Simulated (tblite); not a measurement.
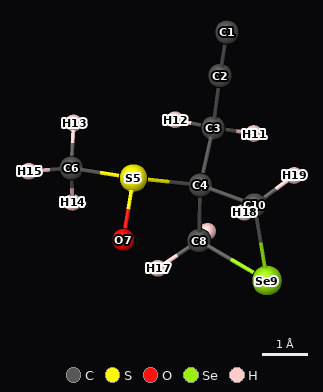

C7H9OSSe (charge −1), before the relaxation. A ball-and-stick model, seen face on.

Theory: GFN2-xTB geometry optimisation, gas phase (tblite).

```xyz
19

C     2.5034    1.6990    1.9059
C     1.9370    1.2752    0.9163
C     1.2768    0.7412   -0.2667
C     0.2928   -0.3980    0.0653
S    -0.9952    0.1254    1.2696
C    -1.9591    1.4178    0.4422
O    -1.9612   -1.0435    1.3478
C    -0.2971   -1.0390   -1.1857
Se    0.4614   -2.8141   -0.9054
C     1.0165   -1.6688    0.5656
H     2.0422    0.3899   -0.9835
H     0.7117    1.5701   -0.7589
H    -1.3467    2.3404    0.3697
H    -2.2616    1.0869   -0.5693
H    -2.8602    1.6511    1.0511
H     0.0754   -0.6017   -2.1239
H    -1.4105   -1.0940   -1.1882
H     0.6376   -2.0603    1.5297
H     2.1271   -1.5683    0.5786
```

Q: Predict the outcome.

A: Over 100 geometry steps the energy falls by 46.4 kJ/mol. C1 moves most after the best rigid fit: 0.98 Å. Largest moves by element: C 0.98 Å, H 0.55 Å, Se 0.46 Å, S 0.19 Å, O 0.11 Å. Some distances before and after: C2–S5 3.169 → 2.634 Å, C8–Se9 1.951 → 2.013 Å, S5–C6 1.812 → 1.845 Å, S5–O7 1.518 → 1.486 Å. Bond angles that change, for instance: C4–S5–C6 106.0° → 98.0°, C3–C4–S5 112.2° → 105.6°, C3–C4–C8 112.4° → 118.5°. Among other motions, torsion angles change about C3–C4 by about 20°.

History of the run:

```csv
step,"E − E(0), kJ/mol"
0,0.00
1,-18.64
2,-23.16
3,-24.87
4,-26.31
5,-27.73
6,-28.95
7,-29.93
8,-30.79
9,-31.49
10,-32.00
15,-33.92
19,-35.65
24,-37.05
29,-38.60
34,-40.26
38,-41.05
43,-41.84
48,-42.50
53,-43.26
57,-44.17
62,-44.87
67,-45.67
72,-45.96
76,-46.05
81,-46.16
86,-46.25
91,-46.32
95,-46.36
100,-46.38
```

The structure at the end:

```xyz
19

C     1.5865    2.0346    1.9929
C     1.4170    1.4025    0.9593
C     1.1979    0.6993   -0.3288
C     0.3057   -0.4846   -0.0280
S    -0.8253    0.0746    1.3449
C    -1.5821    1.5197    0.4833
O    -1.9102   -0.9410    1.3460
C    -0.4500   -1.1303   -1.1713
Se    0.7723   -2.7292   -1.2295
C     1.0668   -1.7007    0.4748
H     2.1416    0.3519   -0.7818
H     0.7150    1.3635   -1.0648
H    -0.8692    2.3322    0.5503
H    -1.8174    1.2592   -0.5424
H    -2.4910    1.7553    1.0272
H    -0.4789   -0.5813   -2.1132
H    -1.4487   -1.4527   -0.8671
H     0.5478   -2.2242    1.2779
H     2.1125   -1.5392    0.7306
```

After the run, drawn alike:

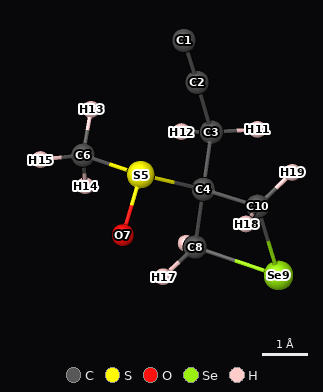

Timing: the GFN2-xTB geometry optimisation behind this (19 atoms in its input) took 1.1 s on one thread of Arm Neoverse V1, with a peak memory of 0.18 GiB. The host was shared, so the time is rough.
